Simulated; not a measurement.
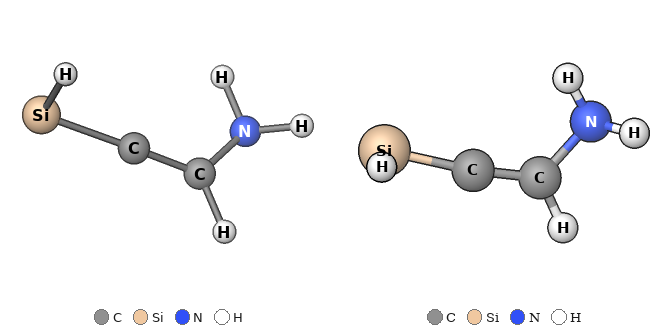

Both panels show the same species.

The species has charge −1 and is a spin singlet. The computed structure is the end point of a PBE-D4/def2-SVPD optimisation. No frequency run is at hand to confirm it as a minimum.

What does the picture show?

The species is C2H4NSi(-). This geometry has C1 symmetry. Coordination, clear cases only: 1 C trigonal planar; 1 Si bent; 1 N trigonal pyramidal.

The run behind this (8 atoms in its input) needed 13 s (wall time) on 2 threads of AMD EPYC 9B45. The host was shared, so the time is rough. The program was a development build.
